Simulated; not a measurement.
The neutral titanium atom in the configuration [Ar] 3d2 4s1 4p1 (high spin). Level of theory: non-relativistic Kohn-Sham, PBE, spin-polarised, spherical densities, point nucleus. Computed with the in-house radial solver.

```
Z 22
configuration [Ar] 3d2 4s1 4p1 5s0 4d0 5p0 4f0
relativity non-relativistic
functional pbe,pbe
spin polarised
nucleus point
```

Launched within a batch that task.json describes:
```bash
python run_ks.py task.json out
```

Wanted: the reduced density gradient s and the kinetic indicator α = (τ − τW)/τunif, the ingredients of GGAs and meta-GGAs.

s starts near 0.38 at the inner end, has maxima between the shells at r = 0.074 bohr (0.80), 0.45 bohr (0.93) and 1.8 bohr (1.26), and grows in the tail, to 3.7 at 7.3 bohr. α peaks at r = 0.11 bohr (1.7), 0.53 bohr (2.6) and 2.1 bohr (2.1), where shells overlap, and is small where one s orbital dominates. In the tail α rises again, to 2.3 at the end, as it does where the highest occupied level has l > 0.

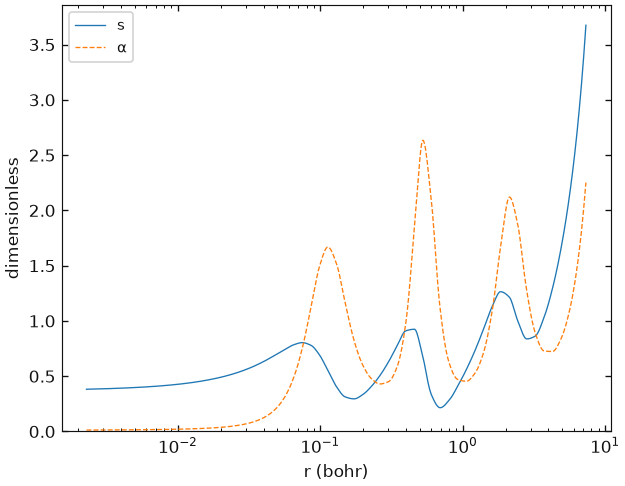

Run time: the run behind this needed 0.15 s of wall time on one thread (processor not recorded).
